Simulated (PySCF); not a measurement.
C4H6NSi (doublet)

```xyz
12

N     2.0195    0.0930    0.6604
Si    0.6660   -0.4960   -0.2309
C    -0.7640   -0.9790    0.9809
C    -1.8171   -0.3021    0.6058
C    -1.7383    0.6226   -0.4985
C    -0.5342    0.6962   -1.0885
H     1.8546    0.7189    1.4328
H     2.8379    0.3852    0.1515
H     1.1395   -1.5849   -1.0802
H    -0.7016   -1.6957    1.7763
H    -2.6031    1.1958   -0.8019
H    -0.3580    1.3453   -1.9339
```

Geometry: GFN2-xTB.

Level of theory: UKS B3LYP, pcH-1 on C H N Si, non-relativistic, mean-field spin-orbit, GIAO in PySCF 2.14.0, density-fitted response routines.

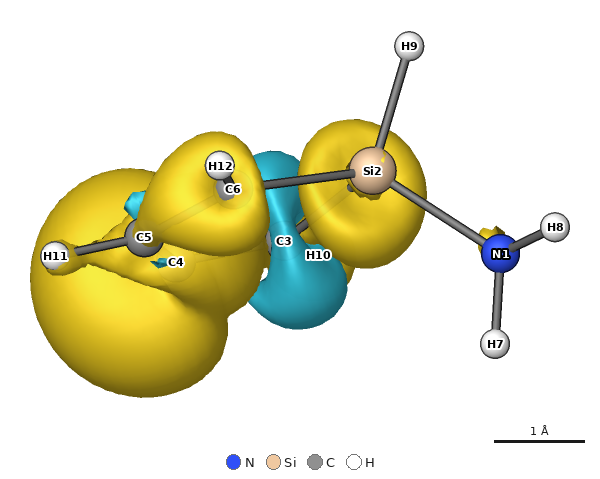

Figure 1. Isosurfaces of the spin density (α minus β) at +0.015 (yellow) and −0.015 e/Å³ (cyan), seen from one side.

### Which atoms carry the spin?

The unpaired spin (1 electron) lies mostly on C4 (about 0.7), in electrons by Hirshfeld's partition.

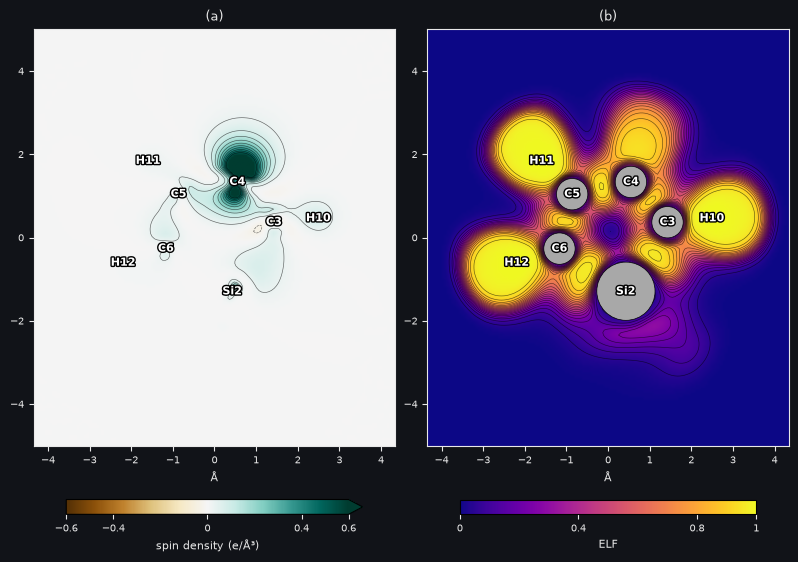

Figure 2. (a) spin density; (b) ELF on the plane of atoms C5, C6 and H12. Grey discs cover the atomic cores in the ELF map.

### Describe what can be read from this map.

- Atoms in the plane: Si, C and H.
- C–C (1.31 Å): the ELF peaks at about 0.90 between the atoms (a short, multiple covalent bond).
- C–Si (1.90 Å): the ELF peaks at about 0.95 between the atoms: a shared electron pair.
- C–C (1.44 Å): the ELF peaks at about 0.95 between the atoms: localised, covalent bonding.
- C–H (1.07 Å): the ELF climbs to about 1 towards the hydrogen, as it does in any bond to H; an ordinary covalent bond to hydrogen.
- The ELF also peaks beside C4, away from the bonds: non-bonding electrons, paired or unpaired.

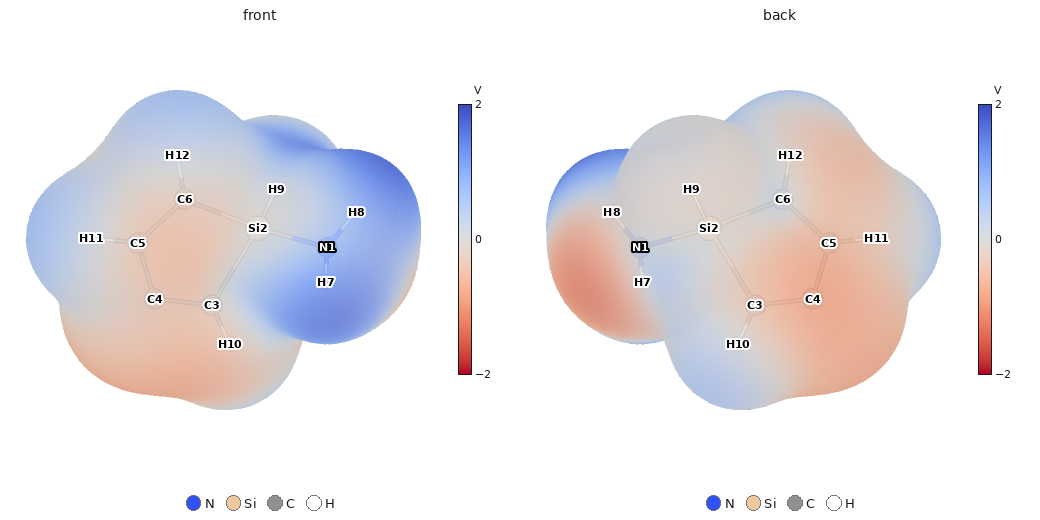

Figure 3. The electrostatic potential painted on the density surface at 0.001 e/bohr³, seen from the front and from behind; the colour scale runs from red (negative) to blue (positive).

### Which sites attract a positive test charge, and which a negative one?

A positive charge is drawn to the negative regions and a negative charge to the positive ones. The most negative region (about −1.0 V, or −23 kcal/mol for a unit charge) lies over N1, the most positive (about +1.5 V, or +35 kcal/mol for a unit charge) over H8. N1 is a likely acceptor of a hydrogen bond.

Cost: the PySCF run behind this (12 atoms in its input) needed 35 s of wall time on one thread of Arm Neoverse V2, with a peak memory of 0.85 GiB. The host was shared, so the time is rough.
